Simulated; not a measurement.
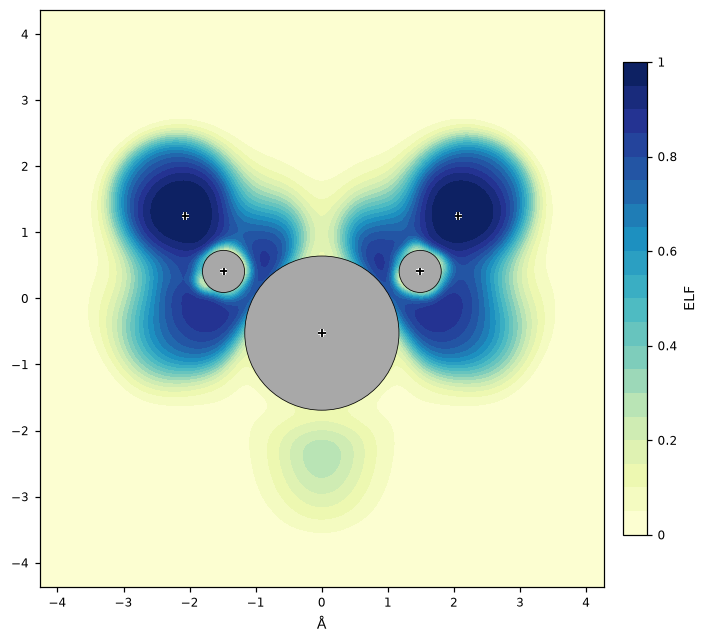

The ELF on a plane through atoms (crosses mark nuclei in the plane; grey discs cover the cores).

Theory: isolated molecule in a Gaussian basis; Kohn-Sham density functional theory, functional PBE0.

Candidates:
A. F₃H₂HfN (SMILES [NH2][Hf]([F])([F])[F])
B. Br₂F₄Ga₂
C. CH₇N₃W (SMILES [CH3][W](=[NH])(=[NH])[NH2])

Which candidate gave the map?

Candidate C: CH₇N₃W on the plane of atoms N2, W5 and N3, which holds N, W and H. W–N (1.76 Å): the ELF peaks at about 0.75 in the valence shell of N, 0.5 Å from its nucleus, and drops to about 0.30 between the two atoms. N–H (1.01 Å): the ELF climbs to about 1 towards the hydrogen, as it does in any bond to H; an ordinary covalent bond to hydrogen.

Time and hardware: 3 timed runs behind this (inputs of 7 to 12 atoms) needed 5.7 to 14 s of wall time each, on 2 threads of various Arm Neoverse and Intel Xeon processors. The hosts were shared with other jobs. The program was a development build.
